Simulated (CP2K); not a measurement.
# Sulfuric acid: bond lengths and angles

Sulfuric acid (H₂SO₄), its geometry optimised with PBE in CP2K. Hydrogen atoms carry no label.

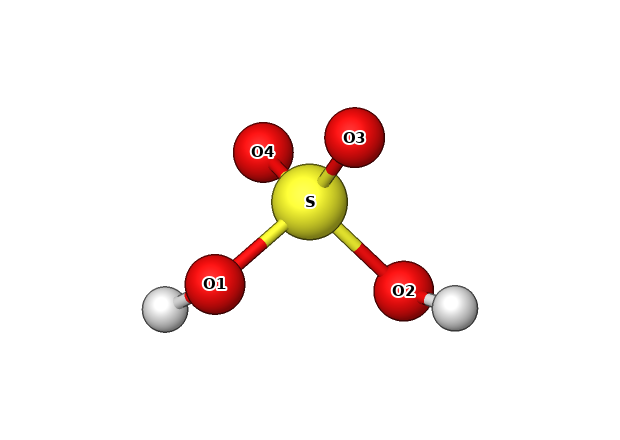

The atoms other than hydrogen don't lie in one plane. Among the bonds without hydrogen the shortest is an S–O bond with 1.431 Å, the longest an S–O bond with 1.615 Å. The four neighbours of S form a tetrahedron.

| bond | length (Å) |
| --- | --- |
| O1–S | 1.609 |
| S–O2 | 1.615 |
| S–O3 | 1.436 |
| S–O4 | 1.431 |

| angle | degrees |
| --- | --- |
| O1–S–O2 | 102.3 |
| O1–S–O3 | 105.6 |
| O1–S–O4 | 108.2 |
| O2–S–O3 | 109.8 |
| O2–S–O4 | 104.7 |
| O3–S–O4 | 124.2 |

Run time: 70 s on 2 threads of Arm Neoverse V1, shared host (CP2K, relaxation, PBE, H2O4S, 7 atoms, basis TZV2P-MOLOPT).
